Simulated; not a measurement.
# Electron bands of 1T-PbF₂ monolayer in an electric field

1T-PbF₂ monolayer, with a = 3.968 Å in the plane. Calculated with the PBE functional (a plane-wave cutoff of 420 eV and 18 × 18 × 1 k-points). The field stands at right angles to the layer. Each panel has its zero at its own valence-band top.

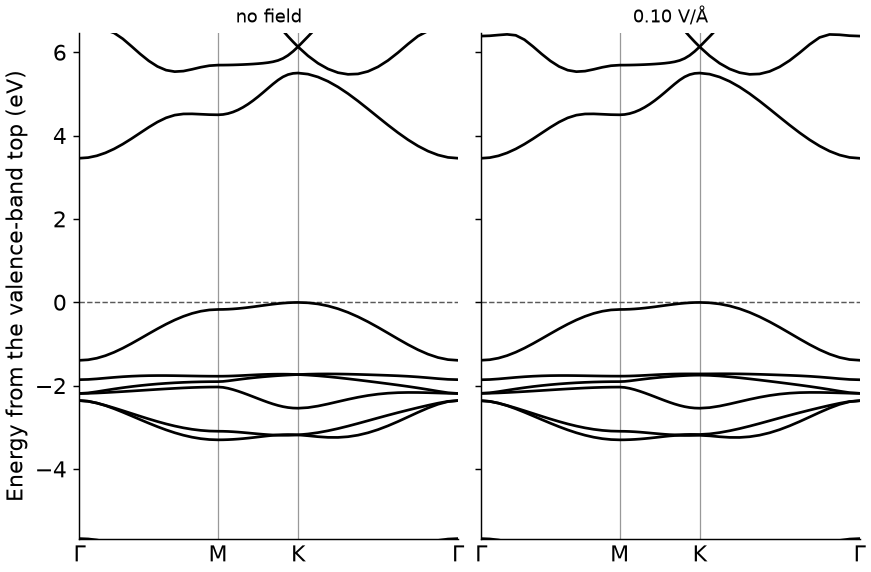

| field | gap on the path (eV) | smallest vertical gap (eV) | valence top | conduction bottom |
| --- | --- | --- | --- | --- |
| no field | 3.46 | 4.67 | K | Γ |
| 0.10 V/Å | 3.46 | 4.67 | K | Γ |

The gap on this path changes by less than 0.01 eV. PBE as a rule gives too small a gap, so the measured one is probably larger. Spin–orbit coupling is left out.

Wall times of the underlying runs (PBE-D3(BJ), PbF2, 3 atoms, k-mesh 18×18×1, cutoff 420 eV), all on 2 threads of Arm Neoverse V1, shared host:

| run | wall time |
| --- | --- |
| SCF, bands and DOS | 15 s |
| SCF and bands | 15 s |
